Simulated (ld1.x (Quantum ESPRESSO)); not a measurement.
# Pseudopotential generation, with input and output: Th

- system: thorium (Th, Z = 90), core [Xe] 4f14 5d10, reference valence 5f0 6s2 6p6 6d2 7s1.5 7p0.5, valence charge 12.
- method: TM potential, PBE, scalar-relativistic, made with ld1.x (Quantum ESPRESSO) 7.5

**The input**
```
 &input
   title='Th', zed=90., rel=1, dft='PBE', iswitch=3,
   config='[Rn] 5f0 6d2 7s1.5 7p0.5',
   nld=4, rlderiv=4.55, eminld=-5.0, emaxld=5.0, deld=0.02
 /
 &inputp
   pseudotype=2, tm=.true., lloc=0,
   nlcc=.true.,
   file_pseudopw='Th.UPF', file_wfcaegen='ae.wfc', file_wfcncgen='nc.wfc', file_beta='beta', file_chi='chi'
 /
4
6P  2  1   6.00   0.00  2.60  2.60  0.0
6D  3  2   2.00   0.00  4.20  4.20  0.0
5F  4  3   0.00   0.00  1.95  1.95  0.0
6S  1  0   2.00   0.00  2.05  2.05  0.0
 &test
   configts(1)='5f0 6s2 6p6 6d2 7s1.5 7p0.5'
 /
```

Run as:
```bash
ld1.x < Th.in > Th.out
```

**The program's output**
```
     Program LD1 v.7.5
     --------------------------- All-electron run ----------------------------

     Th
     scalar relativistic calculation

     atomic number is 90.00
     dft =PBE   lsd =0 sic =0 latt =0  beta=0.20 tr2=1.0E-14
     Exchange-correlation= PBE
                           (   1   4   3   4   0   0   0)
     mesh =1289 r(mesh) =  99.50325 a.u. xmin = -7.00 dx = 0.01250
     1 Ry =  13.60569312 eV, c = 137.03599908

     n l     nl                  e(Ry)          e(Ha)          e(eV)
     1 0     1S 1( 2.00)     -8089.5937     -4044.7969   -110064.5297
     2 0     2S 1( 2.00)     -1500.1054      -750.0527    -20409.9738
     2 1     2P 1( 6.00)     -1254.6742      -627.3371    -17070.7123
     3 0     3S 1( 2.00)      -376.0123      -188.0062     -5115.9086
     3 1     3P 1( 6.00)      -307.5234      -153.7617     -4184.0687
     4 0     4S 1( 2.00)       -94.5809       -47.2905     -1286.8394
     4 1     4P 1( 6.00)       -72.2001       -36.1001      -982.3326
     3 2     3D 1(10.00)      -246.2768      -123.1384     -3350.7671
     5 0     5S 1( 2.00)       -20.8701       -10.4350      -283.9518
     5 1     5P 1( 6.00)       -14.0566        -7.0283      -191.2500
     4 2     4D 1(10.00)       -49.0481       -24.5240      -667.3328
     6 0     6S 1( 2.00)        -3.4226        -1.7113       -46.5675
     5 2     5D 1(10.00)        -6.7308        -3.3654       -91.5774
     4 3     4F 1(14.00)       -24.2614       -12.1307      -330.0933
     6 1     6P 1( 6.00)        -1.7639        -0.8819       -23.9991
     5 3     5F 1( 0.00)        -0.3284        -0.1642        -4.4682
     6 2     6D 1( 2.00)        -0.2657        -0.1329        -3.6156
     7 0     7S 1( 1.50)        -0.3550        -0.1775        -4.8299
     7 1     7P 1( 0.50)        -0.1154        -0.0577        -1.5703

     final scf error:  8.0E-15 reached in  25 iterations

     Etot =  -52895.115405 Ry,  -26447.557702 Ha, -719674.707901 eV

     Ekin =   61732.139166 Ry,   30866.069583 Ha,  839908.541317 eV
     Encl = -133464.107269 Ry,  -66732.053634 Ha,-1815871.686436 eV
     Eh   =   19743.682917 Ry,    9871.841459 Ha,  268626.490893 eV
     Exc  =    -906.830219 Ry,    -453.415110 Ha,  -12338.053676 eV

     normalization and overlap integrals

     s(1S/1S) =  1.000000  <r> =   0.0141  <r2> =    0.0003  r(max) =   0.0084
     s(2S/2S) =  1.000000  <r> =   0.0592  <r2> =    0.0042  r(max) =   0.0498
     s(2P/2P) =  1.000000  <r> =   0.0549  <r2> =    0.0037  r(max) =   0.0423
     s(3S/3S) =  1.000000  <r> =   0.1527  <r2> =    0.0267  r(max) =   0.1405
     s(3P/3P) =  1.000000  <r> =   0.1565  <r2> =    0.0284  r(max) =   0.1441
     s(4S/4S) =  1.000000  <r> =   0.3316  <r2> =    0.1240  r(max) =   0.3167
     s(4P/4P) =  1.000000  <r> =   0.3565  <r2> =    0.1442  r(max) =   0.3371
     s(3D/3D) =  1.000000  <r> =   0.1422  <r2> =    0.0236  r(max) =   0.1165
     s(5S/5S) =  1.000000  <r> =   0.6972  <r2> =    0.5430  r(max) =   0.6621
     s(5P/5P) =  1.000000  <r> =   0.7848  <r2> =    0.6909  r(max) =   0.7318
     s(4D/4D) =  1.000000  <r> =   0.3707  <r2> =    0.1581  r(max) =   0.3371
     s(6S/6S) =  1.000000  <r> =   1.5339  <r2> =    2.6256  r(max) =   1.4193
     s(5D/5D) =  1.000000  <r> =   0.9286  <r2> =    0.9792  r(max) =   0.8292
     s(4F/4F) =  1.000000  <r> =   0.3702  <r2> =    0.1610  r(max) =   0.2975
     s(6P/6P) =  1.000000  <r> =   1.8751  <r2> =    3.9504  r(max) =   1.6698
     s(5F/5F) =  1.000000  <r> =   1.5927  <r2> =    3.1715  r(max) =   1.1476
     s(6D/6D) =  1.000000  <r> =   3.0948  <r2> =   11.2818  r(max) =   2.3993
     s(7S/7S) =  1.000000  <r> =   4.0235  <r2> =   18.2504  r(max) =   3.4910
     s(7P/7P) =  1.000000  <r> =   5.8641  <r2> =   39.3913  r(max) =   4.8317

     ------------------------ End of All-electron run ------------------------

     --------------------- Generating NC pseudopotential ---------------------

      Generating local pot.: lloc=0, matching radius rcloc =   2.0500

      Computing core charge for nlcc:

       r > 1.25 : true rho core
       r < 1.25 : rho core = a sin(br)/r    a=  14.89  b=   2.15

      Integrated core pseudo-charge :  12.96

      Wfc   6P  rcut= 2.586  Using Troullier-Martins method

      Wfc   6D  rcut= 4.159  Using Troullier-Martins method

      Wfc   5F  rcut= 1.964  Using Troullier-Martins method

     ------------------- End of pseudopotential generation -------------------

     --------------------------- All-electron run ----------------------------

     Th
     scalar relativistic calculation

     atomic number is 90.00
     dft =PBE   lsd =0 sic =0 latt =0  beta=0.20 tr2=1.0E-14
     Exchange-correlation= PBE
                           (   1   4   3   4   0   0   0)
     mesh =1289 r(mesh) =  99.50325 a.u. xmin = -7.00 dx = 0.01250
     1 Ry =  13.60569312 eV, c = 137.03599908

     n l     nl                  e(Ry)          e(Ha)          e(eV)
     1 0     1S 1( 2.00)     -8089.5937     -4044.7969   -110064.5297
     2 0     2S 1( 2.00)     -1500.1054      -750.0527    -20409.9738
     2 1     2P 1( 6.00)     -1254.6742      -627.3371    -17070.7123
     3 0     3S 1( 2.00)      -376.0123      -188.0062     -5115.9086
     3 1     3P 1( 6.00)      -307.5234      -153.7617     -4184.0687
     4 0     4S 1( 2.00)       -94.5809       -47.2905     -1286.8394
     4 1     4P 1( 6.00)       -72.2001       -36.1001      -982.3326
     3 2     3D 1(10.00)      -246.2768      -123.1384     -3350.7671
     5 0     5S 1( 2.00)       -20.8701       -10.4350      -283.9518
     5 1     5P 1( 6.00)       -14.0566        -7.0283      -191.2500
     4 2     4D 1(10.00)       -49.0481       -24.5240      -667.3328
     6 0     6S 1( 2.00)        -3.4226        -1.7113       -46.5675
     5 2     5D 1(10.00)        -6.7308        -3.3654       -91.5774
     4 3     4F 1(14.00)       -24.2614       -12.1307      -330.0933
     6 1     6P 1( 6.00)        -1.7639        -0.8819       -23.9991
     5 3     5F 1( 0.00)        -0.3284        -0.1642        -4.4682
     6 2     6D 1( 2.00)        -0.2657        -0.1329        -3.6156
     7 0     7S 1( 1.50)        -0.3550        -0.1775        -4.8299
     7 1     7P 1( 0.50)        -0.1154        -0.0577        -1.5703

     final scf error:  8.0E-15 reached in  25 iterations

     Etot =  -52895.115405 Ry,  -26447.557702 Ha, -719674.707901 eV

     Ekin =   61732.139166 Ry,   30866.069583 Ha,  839908.541317 eV
     Encl = -133464.107269 Ry,  -66732.053634 Ha,-1815871.686436 eV
     Eh   =   19743.682917 Ry,    9871.841459 Ha,  268626.490893 eV
     Exc  =    -906.830219 Ry,    -453.415110 Ha,  -12338.053676 eV

     normalization and overlap integrals

     s(1S/1S) =  1.000000  <r> =   0.0141  <r2> =    0.0003  r(max) =   0.0084
     s(2S/2S) =  1.000000  <r> =   0.0592  <r2> =    0.0042  r(max) =   0.0498
     s(2P/2P) =  1.000000  <r> =   0.0549  <r2> =    0.0037  r(max) =   0.0423
     s(3S/3S) =  1.000000  <r> =   0.1527  <r2> =    0.0267  r(max) =   0.1405
     s(3P/3P) =  1.000000  <r> =   0.1565  <r2> =    0.0284  r(max) =   0.1441
     s(4S/4S) =  1.000000  <r> =   0.3316  <r2> =    0.1240  r(max) =   0.3167
     s(4P/4P) =  1.000000  <r> =   0.3565  <r2> =    0.1442  r(max) =   0.3371
     s(3D/3D) =  1.000000  <r> =   0.1422  <r2> =    0.0236  r(max) =   0.1165
     s(5S/5S) =  1.000000  <r> =   0.6972  <r2> =    0.5430  r(max) =   0.6621
     s(5P/5P) =  1.000000  <r> =   0.7848  <r2> =    0.6909  r(max) =   0.7318
     s(4D/4D) =  1.000000  <r> =   0.3707  <r2> =    0.1581  r(max) =   0.3371
     s(6S/6S) =  1.000000  <r> =   1.5339  <r2> =    2.6256  r(max) =   1.4193
     s(5D/5D) =  1.000000  <r> =   0.9286  <r2> =    0.9792  r(max) =   0.8292
     s(4F/4F) =  1.000000  <r> =   0.3702  <r2> =    0.1610  r(max) =   0.2975
     s(6P/6P) =  1.000000  <r> =   1.8751  <r2> =    3.9504  r(max) =   1.6698
     s(5F/5F) =  1.000000  <r> =   1.5927  <r2> =    3.1715  r(max) =   1.1476
     s(6D/6D) =  1.000000  <r> =   3.0948  <r2> =   11.2818  r(max) =   2.3993
     s(7S/7S) =  1.000000  <r> =   4.0235  <r2> =   18.2504  r(max) =   3.4910
     s(7P/7P) =  1.000000  <r> =   5.8641  <r2> =   39.3913  r(max) =   4.8317

     ------------------------ End of All-electron run ------------------------

     Computing logarithmic derivative in   4.56747

       Warning: n=2, l=1 expected 0 nodes, found 1
       Setting wfc to zero for this iteration
       (This warning will only be printed once per wavefunction)

       Warning: n=3, l=2 expected 0 nodes, found 1
       Setting wfc to zero for this iteration
       (This warning will only be printed once per wavefunction)

       Warning: n=1, l=0 expected 0 nodes, found 1
       Setting wfc to zero for this iteration
       (This warning will only be printed once per wavefunction)

       Warning: n=2, l=0 expected 1 nodes, found 0
       Setting wfc to zero for this iteration
       (This warning will only be printed once per wavefunction)

       Warning: n=3, l=1 expected 1 nodes, found 3
       Setting wfc to zero for this iteration
       (This warning will only be printed once per wavefunction)

 %%%%%%%%%%%%%%%%%%%%%%%%%%%%%%%%%%%%%%%%%%%%%%%%%%%%%%%%%%%%%%%%%%%%%%%%%%%%%%
     Error in routine run_pseudo (1):
     Errors in PS-KS equation
 %%%%%%%%%%%%%%%%%%%%%%%%%%%%%%%%%%%%%%%%%%%%%%%%%%%%%%%%%%%%%%%%%%%%%%%%%%%%%%

     stopping ...
```

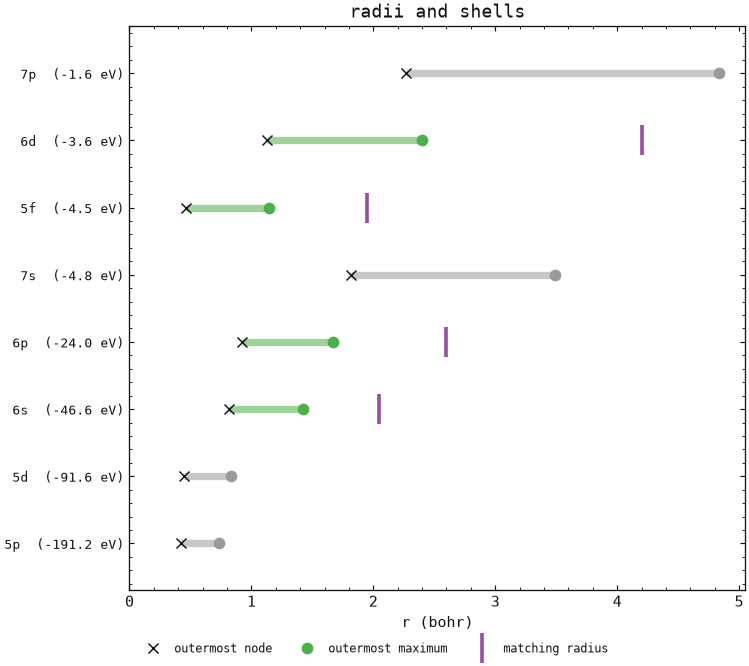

*Outer shells of the all-electron reference atom: each bar runs from the outermost node (or the nucleus) to the outermost maximum of u(r); the tick is the radius chosen for the pseudo-wave. Shells without a tick have no pseudo-wave of their own. Levels, nodes and maxima are from ld1.x, scalar-relativistic.*

- Radii against the shells: 6s: 2.05 bohr, outside the maximum; 6p: 2.60 bohr, outside the maximum; 5f: 1.95 bohr, outside the maximum; 6d: 4.20 bohr, outside the maximum.

**What the run reported**

```
quantity                      value
 outcome        ended with an error
hardware  1 CPU thread, shared host
```

**Diagnosis**

The generator stopped with the message “run_pseudo: Errors in PS-KS equation”. In words: the pseudo-atom solver did not find the valence states with the expected number of nodes, which is the usual sign of a ghost state.

Time and hardware: the calculation behind this lasted 0.5 s of wall time on one thread (processor not recorded).
